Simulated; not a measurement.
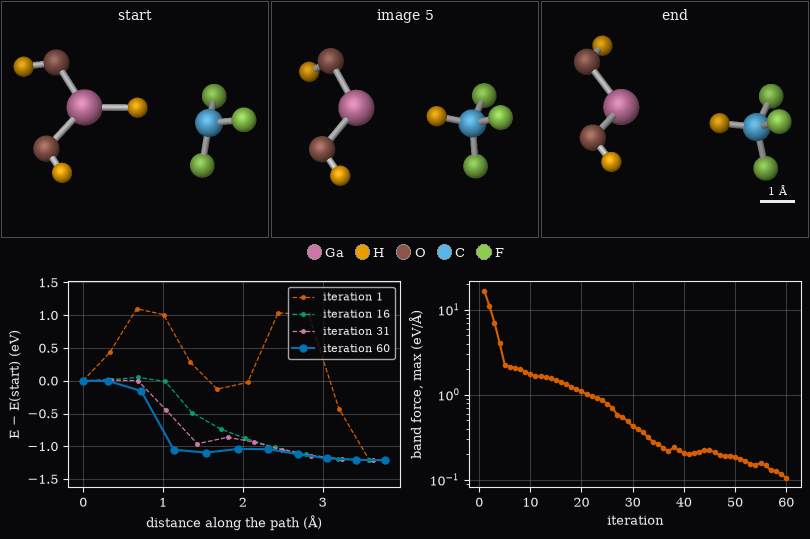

A nudged-elastic-band calculation for CH$_{3}$F$_{3}$GaO$_{2}$ (multiplicity 2), made up at the start of GaH3O2 and CF₃. Images are numbered from 0 (start) to 10 (end). The plot follows the band through its iterations. A ball-and-stick model, seen at a tilt.

The calculation used UKS PBE/def2-SVP. Run with 9 movable images; climbing image; force threshold 0.03 eV/Å; iteration limit 60; optimiser FIRE; largest step 0.02 Å; starting path through a guess of the saddle point.

### How did the profile develop, and is the result final?

The result isn't final. The band hadn't converged when the run stopped after 60 iterations. The largest component of the band force went from 17 to 0.1 eV/Å. The step length is far from the usual. The first iteration put the highest image at 1.10 eV. Relative to the start the highest point is image 0 at 0.00 eV and the end lies at −1.21 eV, but the profile dips to −1.10 eV at image 4 on the way, so there may be an intermediate minimum, or an end is no minimum.

Limits of the set-up: the start holds two separate molecules, 2.3 Å apart at their closest, whose relative position is a soft coordinate and is computed without a dispersion correction.

Timing: the PBE/def2-SVP path search behind this (10 atoms in its input) lasted 19 min of wall time on 4 threads of Arm Neoverse V1, with a peak memory of 0.22 GiB. Command: `dft run input.yaml --threads 4 --pin off --max-ram 5120MiB --backend cpu --events-out ev --progress --plain --runs-dir out`. The host was shared, so the time is rough. The program was a development build.
